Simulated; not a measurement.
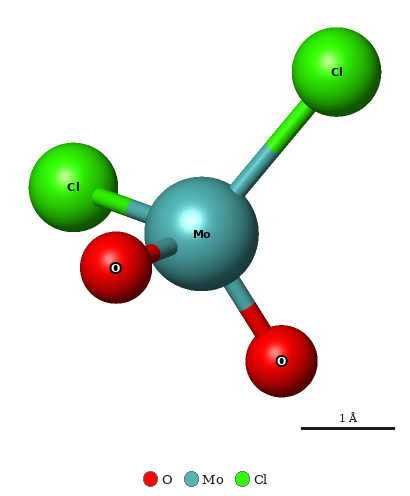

Fig. 1: The structure as given in the input (ball-and-stick view, seen at a tilt). Sticks mark near contacts. Bond lengths as drawn: Cl–Mo 2.34 Å and Mo–O 1.66 Å.

Single-point calculation, with input and output: MoCl₂O₂ (charge +1)

- system: MoCl₂O₂, charge +1, multiplicity 2
- method: HF/3-21G, UHF

The geometry was optimised with HF/3-21G.

The input
```yaml
crystal:
  periodic: [false, false, false]
  atoms:
    - symbol: O
      position_ang: [0.184510, -0.215082, 1.712962]
    - symbol: Mo
      position_ang: [0.075046, -0.068571, 0.061482]
    - symbol: O
      position_ang: [1.239386, -1.086300, -0.546280]
    - symbol: Cl
      position_ang: [-2.040956, -0.766853, -0.657258]
    - symbol: Cl
      position_ang: [0.542025, 2.136807, -0.570905]
basis:
  gaussian:
    orbitals: 3-21G.json
total_charge: 1
magnetization:
  spin_polarized: true
  initial_magnetization: 1
hamiltonian:
  xc: hf
```

Run on 1 thread of Arm Neoverse V1, 24 GiB of memory available, shared host.

Run as:
```bash
dft run run.yaml --threads 1 --pin off --max-ram 3480MiB --events-out events.jsonl --progress --plain --runs-dir runs
```

Log
```
Functional definition: HF
  name "HF"
  exchange = exact_x
  correlation = 0
924 factors; integrals over basis functions are off by at most 1.8e-4 eV
mean field evaluation 1: about -136580.7323 eV, gradient 5.9e1 eV
mean field evaluation 2: about -136580.8335 eV, gradient 5.9e1 eV
mean field evaluation 4: about -136595.9266 eV, gradient 7.5e0 eV
mean field evaluation 8: about -136596.5381 eV, gradient 9.9e-1 eV
mean field evaluation 16: about -136597.4587 eV, gradient 2.2e-1 eV
mean field evaluation 32: about -136482.9105 eV, gradient 1.1e2 eV
mean field evaluation 64: about -136462.0825 eV, gradient 1.2e2 eV
mean field evaluation 96: about -136503.3384 eV, gradient 9.6e1 eV
mean field evaluation 128: about -136543.2570 eV, gradient 1.0e2 eV
mean field evaluation 160: about -136596.8364 eV, gradient 1.0e0 eV
mean field evaluation 192: about -136591.5294 eV, gradient 8.6e0 eV
mean field evaluation 224: about -136590.6788 eV, gradient 2.3e1 eV
mean field evaluation 256: about -136596.6196 eV, gradient 3.1e0 eV
mean field evaluation 288: about -136593.0059 eV, gradient 1.9e1 eV
mean field evaluation 320: about -136597.5675 eV, gradient 4.5e-1 eV
mean field evaluation 352: about -136597.5754 eV, gradient 6.6e-2 eV
mean field evaluation 384: about -136597.5821 eV, gradient 4.5e-2 eV
mean field evaluation 416: about -136597.5243 eV, gradient 5.1e-1 eV
mean field evaluation 448: about -136597.2050 eV, gradient 1.5e0 eV
mean field evaluation 480: about -136597.2983 eV, gradient 5.3e-1 eV
mean field evaluation 512: about -136597.0347 eV, gradient 7.7e-1 eV
mean field evaluation 544: about -136597.4536 eV, gradient 1.1e-1 eV
mean field evaluation 576: about -136597.4569 eV, gradient 1.2e-1 eV
mean field evaluation 608: about -136591.7244 eV, gradient 2.7e1 eV
mean field evaluation 640: about -136588.1507 eV, gradient 3.6e1 eV
mean field evaluation 672: about -136581.6156 eV, gradient 6.2e1 eV
mean field evaluation 704: about -136595.4079 eV, gradient 1.4e0 eV
mean field evaluation 736: about -136595.2078 eV, gradient 8.8e-1 eV
mean field evaluation 768: about -136594.2076 eV, gradient 5.0e0 eV
mean field evaluation 800: about -136594.9129 eV, gradient 3.4e0 eV
mean field evaluation 832: about -136595.1229 eV, gradient 7.5e-1 eV
mean field evaluation 864: about -136594.8855 eV, gradient 2.3e0 eV
mean field evaluation 896: about -136581.1262 eV, gradient 2.6e1 eV
mean field evaluation 928: about -136597.4625 eV, gradient 3.3e-1 eV
mean field evaluation 960: about -136597.5521 eV, gradient 9.1e-2 eV
mean field evaluation 992: about -136597.5062 eV, gradient 3.8e-1 eV
mean field evaluation 1024: about -136597.3320 eV, gradient 1.9e0 eV
mean field evaluation 1056: about -136597.3717 eV, gradient 5.1e-1 eV
mean field evaluation 1088: about -136597.3138 eV, gradient 8.3e-1 eV
mean field evaluation 1120: about -136597.5802 eV, gradient 1.7e-1 eV
mean field evaluation 1152: about -136597.3328 eV, gradient 2.6e-1 eV
mean field evaluation 1184: about -136597.1699 eV, gradient 5.8e-1 eV
mean field evaluation 1216: about -136593.7016 eV, gradient 1.8e1 eV
mean field evaluation 1248: about -136592.7794 eV, gradient 1.9e1 eV
mean field evaluation 1280: about -136597.1201 eV, gradient 4.1e-1 eV
mean field evaluation 1312: about -136596.9326 eV, gradient 2.5e0 eV
mean field evaluation 1344: about -136597.4740 eV, gradient 2.8e-1 eV
mean field evaluation 1376: about -136594.4416 eV, gradient 4.0e0 eV
mean field evaluation 1408: about -136595.6586 eV, gradient 4.9e-1 eV
mean field evaluation 1440: about -136516.1905 eV, gradient 1.5e2 eV
mean field evaluation 1472: about -136596.6248 eV, gradient 8.0e-3 eV
mean field evaluation 1504: about -136580.1895 eV, gradient 3.5e1 eV
mean field evaluation 1536: about -136596.0707 eV, gradient 1.1e-2 eV
mean field -136597.58295184 eV, -5019.8685843128 hartree, gradient 5.4e-6 eV, S^2 1.914374; 14 other end points of the search recorded, 0 dependent functions left out
reference -136597.58295184 eV, -5019.8685843128 hartree; 46, 45 occupied and 37, 38 virtual orbitals, 924 factors
Total energy: -136597.58295184 eV, -5019.8685843128 hartree
```

Results in brief

| quantity | value |
| --- | --- |
| outcome | converged |
| total energy | −5019.868584 hartree |
| basis functions | 83 |
| ⟨S²⟩ | 1.914 |
| SCF solution under orbital rotations | stable |
| wall time | 2.4 min |
| peak memory | 0.45 GiB |

⟨S²⟩ is 1.91 against 0.75 for a pure state: the solution is spin-contaminated.
